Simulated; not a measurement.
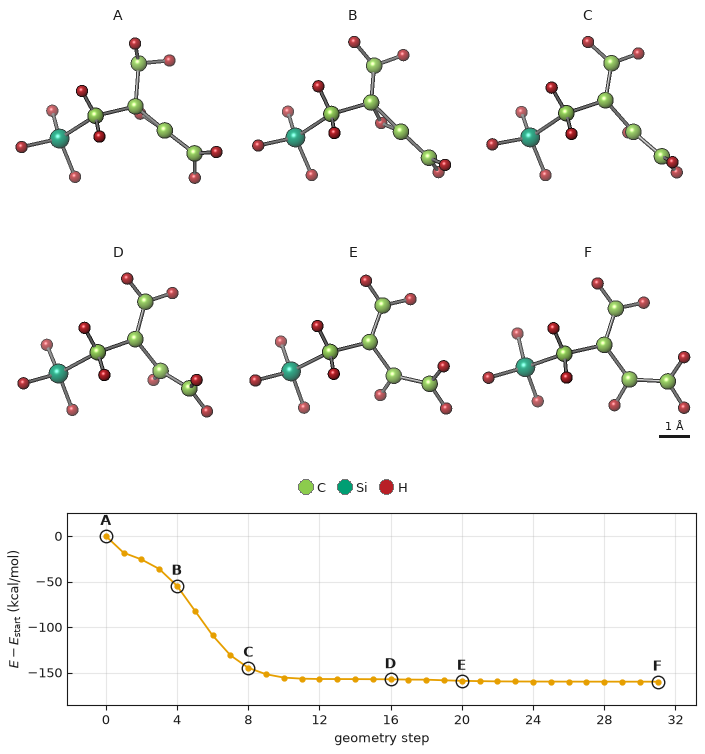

Frames of a relaxation of C5H10Si, marked on the history of the run. The picture is a ball-and-stick view, seen face on.

The run was meant to prepare an end point of a later path (hydrogen shift) calculation, from a guessed geometry; whether the relaxed structure still is that end point isn't judged here.

All numbers below come from an electronic-structure code, RHF/def2-SVP.

The input:
```yaml
crystal:
  periodic: [false, false, false]
  atoms:
    - { symbol: C, position_ang: [-1.4591, -1.3383, 1.9656] }
    - { symbol: C, position_ang: [-0.6371, -0.9163, 1.0729] }
    - { symbol: C, position_ang: [0.2115, -0.5253, 0.1733] }
    - { symbol: C, position_ang: [0.943, -1.4819, -0.7883] }
    - { symbol: C, position_ang: [0.7362, 0.8989, 0.0976] }
    - { symbol: Si, position_ang: [-0.2252, 2.0505, -1.0305] }
    - { symbol: H, position_ang: [-1.17, -1.8119, 2.8559] }
    - { symbol: H, position_ang: [-2.5245, -1.0806, 1.7977] }
    - { symbol: H, position_ang: [-0.6732, -0.76702, -0.41574] }
    - { symbol: H, position_ang: [1.9507, -1.5564, -0.5913] }
    - { symbol: H, position_ang: [0.4413, -2.4994, -0.6564] }
    - { symbol: H, position_ang: [0.7349, 1.3524, 1.1382] }
    - { symbol: H, position_ang: [1.7392, 0.9375, -0.2043] }
    - { symbol: H, position_ang: [-1.6725, 2.1621, -0.5931] }
    - { symbol: H, position_ang: [-0.1741, 1.5093, -2.4212] }
    - { symbol: H, position_ang: [0.3816, 3.4289, -0.9979] }
basis:
  gaussian: { orbitals: def2-SVP }
hamiltonian:
  xc: hf
relax:
  f_tol: 0.02
  max_steps: 50
```

Command:
```bash
dft run input.yaml --threads 2 --pin off --max-ram 3072MiB --backend cpu --events-out ev --progress --plain --runs-dir out
```

What happens along the run?

The energy falls by 160.0 kcal/mol in 31 geometry steps. The largest force component goes from 6.3 to 0.016 eV/Å. H9 moves most after the best rigid fit: 1.92 Å. Largest moves by element: H 1.92 Å, C 0.53 Å, Si 0.32 Å. Among the contacts that change: C3–H9 1.090 → 2.192 Å, C2–H9 1.497 → 1.087 Å, C3–C4 1.541 → 1.329 Å, C2–C3 1.297 → 1.487 Å. Bonds break, among them: C3–H9 (1.09 → 2.19 Å). Bond angles that change, for instance: C1–C2–C3 178.2° → 125.6°, C3–C4–H11 105.8° → 121.5°, C4–C3–C5 112.8° → 122.2°. From step 0 to 4: H10 moves most (0.60 Å), energy −54.7 kcal/mol. From step 4 to 8: H9 moves most (0.66 Å), energy −90.1 kcal/mol. From step 8 to 16: H7 moves most (0.71 Å), energy −12.7 kcal/mol. From step 16 to 20: H7 moves most (0.71 Å), energy −1.68 kcal/mol. From step 20 to 31: H9 moves most (0.63 Å), energy −0.92 kcal/mol.

```csv
step,"E − E(0), kcal/mol","largest force component, eV/Å"
0,0.00,6.2809
1,-18.34,3.1552
2,-25.68,1.7051
3,-36.13,1.9903
4,-54.66,3.8656
5,-81.90,4.1819
6,-109.15,3.1665
7,-130.98,2.4004
8,-144.72,0.7760
9,-151.82,0.5101
10,-155.51,0.3340
11,-156.69,0.5034
12,-157.07,0.0850
13,-157.12,0.0396
14,-157.18,0.0498
16,-157.41,0.2380
17,-157.70,0.3901
18,-157.80,0.5107
19,-158.48,0.2445
20,-159.08,0.2698
21,-159.40,0.4094
22,-159.68,0.1990
23,-159.79,0.0838
24,-159.85,0.0766
25,-159.90,0.0672
27,-159.96,0.0644
28,-159.98,0.0554
29,-159.99,0.0397
30,-160.00,0.0294
31,-160.00,0.0160
```

Limits of the set-up: Hartree-Fock leaves out electron correlation.

The run behind this (16 atoms in its input) took 44 s of wall time on 2 threads of AMD EPYC 9R45 (Zen 5), with a peak memory of 0.38 GiB. The host was shared, so the time is rough. The program was a development build.
